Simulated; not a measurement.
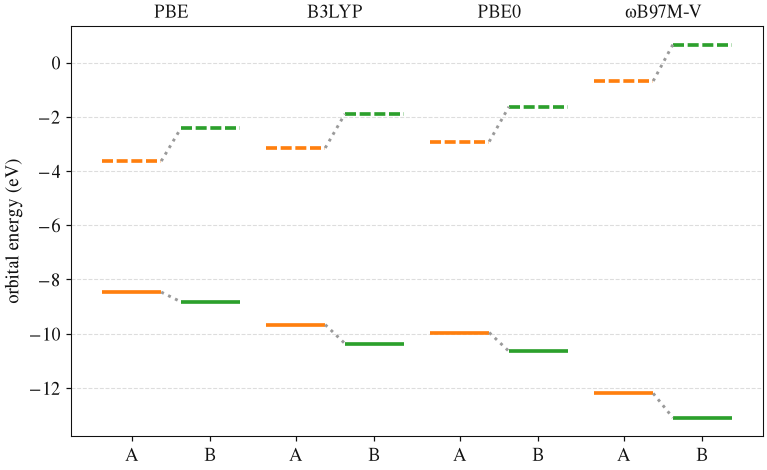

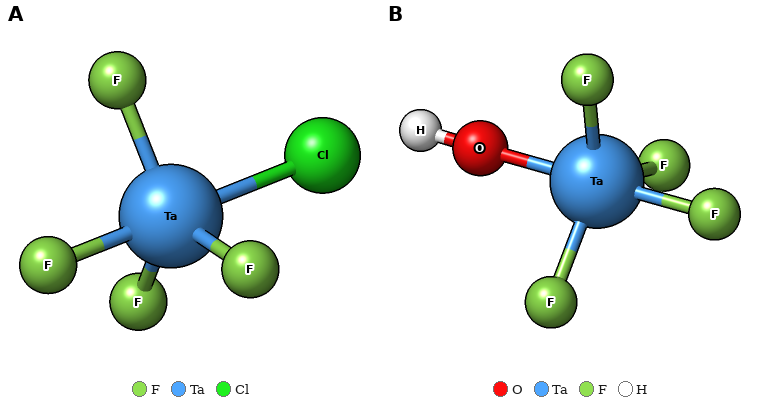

One change: A, TaClF₄ (SMILES [F][Ta]([F])([F])([F])[Cl]), becomes B, TaHOF₄ (SMILES [OH][Ta]([F])([F])([F])[F]). Cl on Ta is replaced by OH. HOMO (solid) and LUMO (dashed) computed in def2-TZVPP at PBE0-D4/def2-TZVP geometries, both minima by their frequencies, gas phase. Empty levels above zero depend strongly on the basis.

What does the change do to HOMO and LUMO?

PBE: the HOMO falls by 0.36 eV, the LUMO rises by 1.22 eV, and the separation goes from 4.83 to 6.40 eV. B3LYP: the HOMO falls by 0.70 eV, the LUMO rises by 1.26 eV, and the separation goes from 6.52 to 8.47 eV. PBE0: the HOMO falls by 0.69 eV, the LUMO rises by 1.29 eV, and the separation goes from 7.04 to 9.02 eV. ωB97M-V: the HOMO falls by 0.90 eV, the LUMO rises by 1.35 eV, and the separation goes from 11.52 to 13.76 eV.

Do the functionals agree on the effect?

They agree on the direction for both levels; the HOMO shift lies between −0.90 and −0.36 eV and the LUMO shift between 1.22 and 1.35 eV, while the separations themselves differ by up to 7.4 eV between functionals.

Caveats: core potentials past krypton; spin-orbit coupling is left out, and with Ta it can shift these values.
